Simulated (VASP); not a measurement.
**Co2Si: the relaxed cell at several levels**

Which functional gives the lattice of Co2Si as experiment finds it, and is a dearer one worth its cost? The levels: LDA, PBEsol, PBE, r2SCAN, PBE + D3(BJ), r2SCAN + rVV10, vdW-DF-cx and BLYP + D3(BJ). The start is a cell from a database of measured crystal structures.

Program: VASP 6.6.1. Level of theory: LDA, spin-polarised from a ferromagnetic start; plane waves and PAW (Co, Si), in the first sound run; inputs show where later runs differ. Results are calculated unless marked as measured.

### 1. The structure

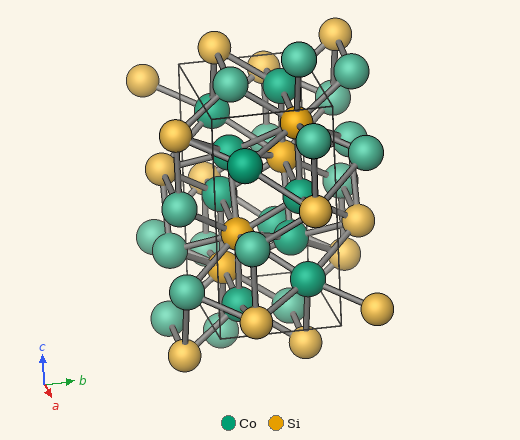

Start, viewed slightly off an axis; cobalt teal, silicon orange. Some periodic images of atoms are drawn too.

As a file:

```cif
data_structure
_symmetry_space_group_name_H-M 'Pnma'
_symmetry_Int_Tables_number 62
_cell_length_a 4.9180
_cell_length_b 3.7380
_cell_length_c 7.1090
_cell_angle_alpha 90.000
_cell_angle_beta 90.000
_cell_angle_gamma 90.000
_cell_volume 130.69
loop_
_atom_site_label
_atom_site_type_symbol
_atom_site_symmetry_multiplicity
_atom_site_Wyckoff_symbol
_atom_site_fract_x
_atom_site_fract_y
_atom_site_fract_z
_atom_site_occupancy
Co1 Co 4 c 0.96200 0.75000 0.21800 1
Co2 Co 4 c 0.82600 0.75000 0.56200 1
Si1 Si 4 c 0.29800 0.75000 0.61100 1
```

### 2. Relaxation with LDA

The start need not lie at this functional's minimum. ISIF = 3 frees volume, shape and positions, and EDIFFG sets the threshold on forces and stress at which the search stops. LDA, the lowest rung, knows the local density alone.

Input file INCAR:

```
SYSTEM = Co2Si
PREC = Accurate
ENCUT = 520
EDIFF = 1E-06
NELM = 100
ISMEAR = -1
SIGMA = 0.05
LREAL = .FALSE.
ALGO = Normal
GGA = CA
NBANDS = 72
ISPIN = 2
MAGMOM = 2 2 2 2 2 2 2 2 0 0 0 0
LASPH = .TRUE.
LMAXMIX = 4
LORBIT = 11
LWAVE = .FALSE.
LCHARG = .FALSE.
KPAR = 8
IBRION = 2
NSW = 60
ISIF = 3
EDIFFG = -0.01
```

Input file POSCAR:

```
Co2Si
1.0
    4.9180000000      0.0000000000      0.0000000000
    0.0000000000      3.7380000000      0.0000000000
    0.0000000000      0.0000000000      7.1090000000
Co Si
8 4
Direct
    0.9620000000      0.7500000000      0.2180000000
    0.0380000000      0.2500000000      0.7820000000
    0.5380000000      0.2500000000      0.7180000000
    0.4620000000      0.7500000000      0.2820000000
    0.8260000000      0.7500000000      0.5620000000
    0.1740000000      0.2500000000      0.4380000000
    0.6740000000      0.2500000000      0.0620000000
    0.3260000000      0.7500000000      0.9380000000
    0.2980000000      0.7500000000      0.6110000000
    0.7020000000      0.2500000000      0.3890000000
    0.2020000000      0.2500000000      0.1110000000
    0.7980000000      0.7500000000      0.8890000000
```

Input file KPOINTS:

```
Automatic mesh
0
Gamma
6 7 4
0 0 0
```

Potentials, in the order of the species: Co and Si (PBE family, release 64).

Run with:

```bash
mpirun -np 8 vasp_std
```

Output:

```text
[banner, memory and clock lines left out]
running    8 mpi-ranks, on    1 nodes
 distrk:  each k-point on    1 cores,    8 groups
 distr:  one band on    1 cores,    1 groups

 POSCAR found type information on POSCAR CoSi
 POSCAR found :  2 types and      12 ions
|                                                                             |
|           W    W    AA    RRRRR   N    N  II  N    N   GGGG   !!!           |
|           W    W   A  A   R    R  NN   N  II  NN   N  G    G  !!!           |
|           W    W  A    A  R    R  N N  N  II  N N  N  G       !!!           |
|           W WW W  AAAAAA  RRRRR   N  N N  II  N  N N  G  GGG   !            |
|           WW  WW  A    A  R   R   N   NN  II  N   NN  G    G                |
|           W    W  A    A  R    R  N    N  II  N    N   GGGG   !!!           |
|                                                                             |
|     For optimal performance we recommend to set                             |
|       NCORE = 2 up to number-of-cores-per-socket                            |
|     NCORE specifies how many cores store one orbital (NPAR=cpu/NCORE).      |
|     This setting can greatly improve the performance of VASP for DFT.       |
|     The default, NCORE=1 might be grossly inefficient on modern             |
|     multi-core architectures or massively parallel machines. Do your        |
|     Unfortunately you need to use the default for GW and RPA                |
|     calculations (for HF NCORE is supported but not extensively tested      |
|     yet).                                                                   |
|                                                                             |

|                                                                             |
|               ----> ADVICE to this user running VASP <----                  |
|                                                                             |
|     You enforced a specific xc type in the INCAR file but a different       |
|     [... a line on the potential file left out ...]
|     I HOPE YOU KNOW WHAT YOU ARE DOING!                                     |
|                                                                             |

 LDA part: xc-table for (Slater(with rela. corr.)+CA(PZ))
 , standard interpolation
 POSCAR, INCAR and KPOINTS ok, starting setup
 FFT: planning ... GRIDC
 FFT: planning ... GRID_SOFT
 FFT: planning ... GRID
 WAVECAR not read
 entering main loop
       N       E                     dE             d eps       ncg     rms          rms(c)
DAV:   1     0.684190919119E+03    0.68419E+03   -0.35351E+04 13824   0.151E+03
DAV:   2    -0.283366720659E+02   -0.71253E+03   -0.66060E+03 13824   0.344E+02
DAV:   3    -0.104088243659E+03   -0.75752E+02   -0.65134E+02 14600   0.133E+02
DAV:   4    -0.107228215322E+03   -0.31400E+01   -0.30969E+01 16184   0.281E+01
DAV:   5    -0.107319533536E+03   -0.91318E-01   -0.91272E-01 17696   0.390E+00    0.388E+01
DAV:   6    -0.110404209047E+03   -0.30847E+01   -0.11542E+02 16552   0.114E+02    0.341E+01
DAV:   7    -0.973827424178E+02    0.13021E+02   -0.57089E+01 16248   0.923E+01    0.220E+01
DAV:   8    -0.988971868033E+02   -0.15144E+01   -0.18659E+01 17336   0.741E+01    0.236E+01
DAV:   9    -0.954208663505E+02    0.34763E+01   -0.47392E+00 17600   0.356E+01    0.455E+00
DAV:  10    -0.954208397194E+02    0.26631E-04   -0.91400E-01 16416   0.605E+00    0.240E+00
DAV:  11    -0.954060820422E+02    0.14758E-01   -0.70851E-02 18792   0.216E+00    0.120E+00
DAV:  12    -0.954065215571E+02   -0.43951E-03   -0.11464E-02 18176   0.734E-01    0.332E-01
DAV:  13    -0.954069195049E+02   -0.39795E-03   -0.15024E-03 17120   0.274E-01    0.220E-01
DAV:  14    -0.954070895102E+02   -0.17001E-03   -0.28726E-04 18872   0.137E-01    0.124E-01
DAV:  15    -0.954071983983E+02   -0.10889E-03   -0.25679E-04 19320   0.151E-01    0.726E-02
DAV:  16    -0.954072405558E+02   -0.42157E-04   -0.98305E-05 18168   0.594E-02    0.398E-02
DAV:  17    -0.954072538555E+02   -0.13300E-04   -0.17293E-05 16504   0.300E-02    0.322E-02
DAV:  18    -0.954072608515E+02   -0.69960E-05   -0.82133E-06 14800   0.263E-02    0.169E-02
DAV:  19    -0.954072640615E+02   -0.32100E-05   -0.88467E-06 14672   0.252E-02    0.574E-03
DAV:  20    -0.954072645498E+02   -0.48825E-06   -0.26599E-06 10976   0.963E-03
   1 F= -.95407265E+02 E0= -.95355899E+02  d E =-.954073E+02  mag=     1.4175
 curvature:   0.00 expect dE= 0.000E+00 dE for cont linesearch  0.000E+00
 trial: gam= 0.00000 g(F)=  0.152E-01 g(S)=  0.274E+01 ort = 0.000E+00 (trialstep = 0.100E+01)
 search vector abs. value=  0.276E+01
 bond charge predicted
       N       E                     dE             d eps       ncg     rms          rms(c)
DAV:   1    -0.129641458722E+03   -0.34234E+02   -0.37356E+02 15440   0.161E+02    0.583E+01
DAV:   2    -0.115644780616E+03    0.13997E+02   -0.17485E+02 16176   0.158E+02    0.304E+01
DAV:   3    -0.977518634637E+02    0.17893E+02   -0.94537E+01 15928   0.989E+01    0.174E+01
DAV:   4    -0.983441009854E+02   -0.59224E+00   -0.16442E+01 18152   0.631E+01    0.186E+01
DAV:   5    -0.952297606288E+02    0.31143E+01   -0.40049E+00 18920   0.343E+01    0.732E+00
DAV:   6    -0.948963989413E+02    0.33336E+00   -0.70453E-01 17856   0.670E+00    0.337E+00
DAV:   7    -0.947454554895E+02    0.15094E+00   -0.12744E-01 19512   0.347E+00    0.112E+00
DAV:   8    -0.947441566911E+02    0.12988E-02   -0.22579E-02 15288   0.119E+00    0.859E-01
DAV:   9    -0.947434762585E+02    0.68043E-03   -0.25092E-03 16112   0.341E-01    0.407E-01
DAV:  10    -0.947433419903E+02    0.13427E-03   -0.21242E-03 17032   0.465E-01    0.284E-01
DAV:  11    -0.947432281535E+02    0.11384E-03   -0.32954E-04 16600   0.171E-01    0.103E-01
DAV:  12    -0.947432007623E+02    0.27391E-04   -0.45474E-05 20192   0.570E-02    0.326E-02
DAV:  13    -0.947432010304E+02   -0.26815E-06   -0.15146E-05 20096   0.290E-02    0.156E-02
DAV:  14    -0.947432027848E+02   -0.17544E-05   -0.20544E-06  9488   0.130E-02    0.864E-03
DAV:  15    -0.947432043451E+02   -0.15603E-05   -0.17303E-06  8056   0.109E-02    0.786E-03
DAV:  16    -0.947432050141E+02   -0.66900E-06   -0.11307E-06  7512   0.663E-03
   2 F= -.94743205E+02 E0= -.94697377E+02  d E =0.664060E+00  mag=     0.0016
[... from here on, the cycles between the ionic steps are left out ...]
   3 F= -.96044388E+02 E0= -.95991108E+02  d E =-.637123E+00  mag=     0.0006
   4 F= -.96044850E+02 E0= -.95991713E+02  d E =-.637585E+00  mag=     0.0006
   5 F= -.96044617E+02 E0= -.95991601E+02  d E =-.637353E+00  mag=     0.0006
   6 F= -.96054420E+02 E0= -.96001500E+02  d E =-.980284E-02  mag=     0.0005
   7 F= -.96056562E+02 E0= -.96003723E+02  d E =-.119449E-01  mag=     0.0005
   8 F= -.96062324E+02 E0= -.96008915E+02  d E =-.576198E-02  mag=     0.0006
   9 F= -.96062569E+02 E0= -.96008981E+02  d E =-.600620E-02  mag=     0.0007
  10 F= -.96065082E+02 E0= -.96011500E+02  d E =-.251391E-02  mag=     0.0009
  11 F= -.96065148E+02 E0= -.96011566E+02  d E =-.257918E-02  mag=     0.0011
  12 F= -.96066176E+02 E0= -.96012599E+02  d E =-.102842E-02  mag=     0.0013
  13 F= -.96066373E+02 E0= -.96012798E+02  d E =-.122494E-02  mag=     0.0015
  14 F= -.96066416E+02 E0= -.96012756E+02  d E =-.431861E-04  mag=     0.0018
  15 F= -.96066471E+02 E0= -.96012858E+02  d E =-.982121E-04  mag=     0.0021
 curvature:   0.12 expect dE= 0.280E-04 dE for cont linesearch  0.761E-08
 trial: gam= 0.53473 g(F)=  0.119E-03 g(S)=  0.117E-03 ort = 0.600E-05 (trialstep = 0.863E+00)
 search vector abs. value=  0.403E-03
 bond charge predicted
       N       E                     dE             d eps       ncg     rms          rms(c)
DAV:   1    -0.960666349328E+02   -0.16371E-03   -0.17338E-02 14136   0.511E-01    0.936E-02
DAV:   2    -0.960667851609E+02   -0.15023E-03   -0.14599E-03 20080   0.457E-01    0.152E-01
DAV:   3    -0.960667631236E+02    0.22037E-04   -0.92078E-04 16560   0.562E-01    0.156E-01
DAV:   4    -0.960665703786E+02    0.19274E-03   -0.30415E-04 16240   0.308E-01    0.174E-02
DAV:   5    -0.960665700284E+02    0.35023E-06   -0.53480E-05 15872   0.474E-02    0.129E-02
DAV:   6    -0.960665678713E+02    0.21571E-05   -0.53859E-06 13904   0.256E-02    0.274E-03
DAV:   7    -0.960665678512E+02    0.20135E-07   -0.63472E-07  7520   0.607E-03
  16 F= -.96066568E+02 E0= -.96013000E+02  d E =-.969747E-04  mag=     0.0025
 trial-energy change:   -0.000097  1 .order   -0.000106   -0.000207   -0.000005
 step:   0.8944(harm=  0.8854)  dis= 0.00166  next Energy=   -96.066568 (dE=-0.971E-04)
 reached required accuracy - stopping structural energy minimisation
```

The job ended after 13 min (8 MPI ranks of Intel Xeon 6975P-C (Granite Rapids), shared host; peak memory 5.4 GiB; 81 min of CPU time).

Lines that name or quote the potential files are left out of all logs, and their timing lines are given in words.

(Continued in part 2 of 6.)

[Lines on the potential files, build, host, timing and source positions are cut from VASP's logs without a mark.]

[Logs are printed without paths, hosts, clocks, repeated set-up lines and the standing remarks that a program may print on its own settings, such as how far it seeks lower states.]

[Hosts, paths, dates, database ids (printed as entryN), source tags and the programs' standing remarks are cut or masked in the printed files.]

[A measured line is paired with the nearest computed mode of its activity, which favours agreement.]

[In band tables of VASP the shares of atoms and orbitals are scaled to a sum of 1 inside the atoms' spheres.]
